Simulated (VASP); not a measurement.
# GaN (F-43m): a series in biaxial strain in the (111) plane, part 2 of 2

Strain engineering needs slopes: what does biaxial strain in the (111) plane do to the lattice and the band edges of GaN?

VASP 6.6.1, plane waves and PAW; the level of theory is named at each step.

So far. Step 5 (Band edges, r2SCAN with spin-orbit coupling): The run ends at a pressure of 11.76 GPa, with forces up to 0.019 eV/Å.

**6. The table**

Runs beyond LDA use the data sets made with LDA; this shifts their levels slightly, and their total energies have another zero (at TB-mBJ, which has no energy functional, they mean nothing).

The other members went through these steps as far as the tables show, with the same cutoff and, step by step, the same mesh; 48 runs are not shown. The session took 5.8 core hours (wall time by ranks) on a shared machine.

| in-plane strain (%) | strain along the normal (%) | in-plane stress, tension positive (GPa) | energy above the unstrained row (meV/atom) | gap on the mesh, LDA (eV) |
| --- | --- | --- | --- | --- |
| -2.000 | 0.941 | -10.030 | 13.904 | 2.038 |
| -1.500 | 0.701 | -7.397 | 7.824 | 2.021 |
| -1.000 | 0.465 | -4.852 | 3.519 | 1.998 |
| -0.500 | 0.234 | -2.379 | 0.928 | 1.971 |
| 0 | 0.000 | -0.010 | 0.000 | 1.940 |
| 0.500 | -0.222 | 2.290 | 0.701 | 1.856 |
| 1.000 | -0.443 | 4.503 | 2.972 | 1.772 |
| 1.500 | -0.659 | 6.634 | 6.754 | 1.687 |
| 2.000 | -0.873 | 8.676 | 12.020 | 1.603 |

Slopes at zero strain, from cubics through all rows: strain ratio -0.454, stress over strain 468 GPa.

Band edges at TB-mBJ with spin-orbit coupling, counted from the valence-band top at Γ, spin-orbit pairs averaged, with one row partly withheld:

| in-plane strain (%) | gap (eV) | conduction band at Γ (eV) | Δ or X valley along z (eV) | Δ or X valley along x (eV) | L valley along [111] (eV) | L valley along [-111] (eV) | second valence level below the top (eV) | third valence level below the top (eV) |
| --- | --- | --- | --- | --- | --- | --- | --- | --- |
| -2.000 | 3.125 | 3.125 | 4.546 | 4.546 | 6.603 | 6.237 | 0.003 | 0.207 |
| -1.500 | 3.110 | 3.110 | 4.573 | 4.573 | 6.501 | 6.232 | 0.003 | 0.151 |
| -1.000 | 3.091 | 3.091 | 4.595 | 4.595 | 6.400 | 6.224 | 0.003 | 0.098 |
| -0.500 | 3.067 | 3.067 | 4.613 | 4.613 | 6.299 | 6.213 | 0.003 | 0.049 |
| 0 | 3.039 | 3.039 | 4.626 | 4.626 | 6.199 | 6.199 | 0.000 | 0.005 |
| 0.500 | 2.965 | 2.965 | 4.594 | 4.594 | 6.057 | 6.139 | 0.042 | 0.046 |
| 1.000 | 2.887 | 2.887 | 4.558 | 4.558 | 5.917 | 6.079 | 0.083 | 0.086 |
| 1.500 | 2.809 | 2.809 | 4.521 | 4.521 | ? | 6.018 | 0.120 | 0.124 |
| 2.000 | 2.731 | 2.731 | 4.484 | 4.484 | 5.646 | 5.958 | 0.155 | 0.160 |

Conduction masses, in electron masses:

| in-plane strain (%) | conduction mass at Γ, along the axis | conduction mass at Γ, across it |
| --- | --- | --- |
| -2.000 | 0.228 | 0.256 |
| -1.500 | 0.230 | 0.250 |
| -1.000 | 0.232 | 0.245 |
| -0.500 | 0.234 | 0.239 |
| 0 | 0.235 | 0.235 |
| 0.500 | 0.237 | 0.231 |
| 1.000 | 0.237 | 0.226 |
| 1.500 | 0.239 | 0.221 |
| 2.000 | 0.238 | 0.217 |

Band edges at r2SCAN with spin-orbit coupling, counted from the valence-band top at Γ, spin-orbit pairs averaged:

| in-plane strain (%) | gap (eV) | conduction band at Γ (eV) | Δ or X valley along z (eV) | Δ or X valley along x (eV) | L valley along [111] (eV) | L valley along [-111] (eV) | second valence level below the top (eV) | third valence level below the top (eV) |
| --- | --- | --- | --- | --- | --- | --- | --- | --- |
| -2.000 | 2.426 | 2.426 | 3.683 | 3.683 | 5.824 | 5.408 | 0.006 | 0.232 |
| -1.500 | 2.409 | 2.409 | 3.715 | 3.715 | 5.711 | 5.405 | 0.006 | 0.170 |
| -1.000 | 2.389 | 2.389 | 3.745 | 3.745 | 5.602 | 5.402 | 0.006 | 0.110 |
| -0.500 | 2.355 | 2.355 | 3.758 | 3.758 | 5.484 | 5.384 | 0.006 | 0.056 |
| 0 | 2.322 | 2.323 | 3.774 | 3.774 | 5.372 | 5.372 | 0.000 | 0.009 |
| 0.500 | 2.239 | 2.240 | 3.740 | 3.740 | 5.216 | 5.310 | 0.046 | 0.052 |
| 1.000 | 2.153 | 2.154 | 3.702 | 3.702 | 5.061 | 5.246 | 0.091 | 0.097 |
| 1.500 | 2.067 | 2.067 | 3.664 | 3.664 | 4.911 | 5.182 | 0.133 | 0.139 |
| 2.000 | 1.972 | 1.977 | 3.621 | 3.621 | 4.761 | 5.115 | 0.172 | 0.178 |

Conduction masses, in electron masses:

| in-plane strain (%) | conduction mass at Γ, along the axis | conduction mass at Γ, across it |
| --- | --- | --- |
| -2.000 | 0.179 | 0.201 |
| -1.500 | 0.180 | 0.196 |
| -1.000 | 0.181 | 0.192 |
| -0.500 | 0.181 | 0.186 |
| 0 | 0.181 | 0.181 |
| 0.500 | 0.181 | 0.177 |
| 1.000 | 0.180 | 0.172 |
| 1.500 | 0.178 | 0.166 |
| 2.000 | 0.177 | 0.162 |

**7. A fit to the known rows**

The quantity to fit is the splitting of the L valleys ([111] less [-111]) at TB-mBJ with spin-orbit coupling: 0.365, 0.269, 0.176, 0.087, 0.000, -0.082, -0.162, -0.312 eV in the rows shown.

A least-squares parabola through the 8 rows shown, with d the strain along the axis less the strain across it, in %: E = 0.002653 d² + 0.1164 d + 3.29e-5 (eV), r.m.s. residual 8.2e-5 eV.

At d = -2.159 this predicts -0.2388 eV.

**8. Checking the prediction**

The calculation gives -0.2387 eV, so the prediction is 0.0001 eV too low.

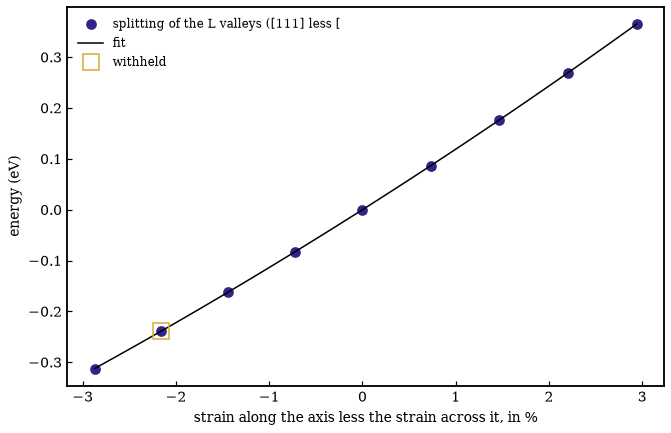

The rows, the fit and the withheld row.

The splitting is Ξu times 8/9 of d, with d as a fraction, so the linear term gives Ξu = 13.1 eV.

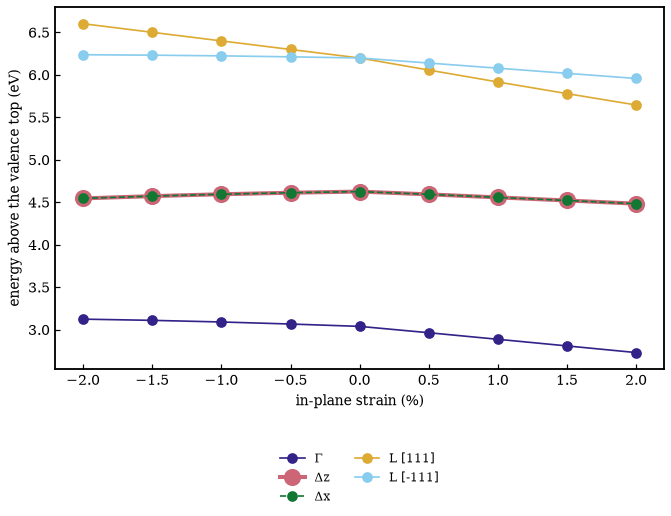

Conduction valleys at TB-mBJ with spin-orbit coupling.

**9. What came out**

```json
{"ratio of normal to in-plane strain": "-0.454", "biaxial modulus": "468 GPa", "gap of the unstrained cell, TB-mBJ with spin-orbit coupling": "3.04 eV", "gap of the unstrained cell, r2SCAN with spin-orbit coupling": "2.32 eV", "shear deformation potential Ξu of the L valleys": "13.1 eV", "error of the predicted row": "-0.1 meV"}
```

In words: As a check, the curvature of the energy gives 467 GPa for the same modulus (energy per volume = M × strain²), 0 % from the slope of the stress. The energy also has a linear term worth 0.15 GPa that the stress column lacks, a mark of the finite basis. At TB-mBJ with spin-orbit coupling the lowest conduction valley is Γ throughout, and the gap runs between 2.73 and 3.12 eV. At r2SCAN with spin-orbit coupling the lowest conduction valley is Γ throughout, and the gap runs between 1.97 and 2.43 eV. Hole masses are left out throughout, since the top bands are degenerate or cross in many series; of conduction masses, those of the Γ, L and (for Si and Ge under (001) strain) Δ valleys are kept where they change by under an eighth between rows. TB-mBJ is a potential fitted for gaps; it has no energy functional, so its total energies and forces mean nothing, and its bands tend to come out too narrow. r2SCAN opens gaps somewhat over GGA but leaves them below measured values as a rule. Δ or X levels are the lowest on their line, refined by a parabola unless they lie at X; the gap is read from all points sampled and can differ from the lowest valley by some meV, or by tens of meV where strain moves the valence top off Γ. Temperature, zero-point motion and excitons are left out.

Wall times in the study that this comes from, which may hold more runs than are used here (VASP, GaN, 2 atoms, cutoff 600 eV), on shared hosts:

| run | level | k-mesh | hardware | runs | wall time |
| --- | --- | --- | --- | --- | --- |
| cell relaxation | LDA | 11×11×11 | 12 MPI ranks of Intel Xeon 6975P-C (Granite Rapids) | 2 | 2.8 to 6.8 s each |
| relaxation of atoms | LDA | 11×11×11 | 3 MPI ranks of Intel Xeon 6975P-C (Granite Rapids) | 30 | 4.6 to 23 s each |
| SCF and bands | TB-mBJ, spin-orbit | 9×9×9 | 3 MPI ranks of Intel Xeon 6975P-C (Granite Rapids) | 9 | 2.3 to 7.4 min each |
| SCF and bands | r2SCAN, spin-orbit | 9×9×9 | 3 MPI ranks of Intel Xeon 6975P-C (Granite Rapids) | 9 | 3.1 to 8 min each |

[Lines on the potential files, build, host, timing and source positions are cut from VASP's logs without a mark.]

[Logs are printed without paths, hosts, clocks, repeated set-up lines and the standing remarks that a program may print on its own settings, such as how far it seeks lower states.]

[Hosts, paths, dates, database ids (printed as entryN), source tags and the programs' standing remarks are cut or masked in the printed files.]

[In band tables of VASP the shares of atoms and orbitals are scaled to a sum of 1 inside the atoms' spheres.]
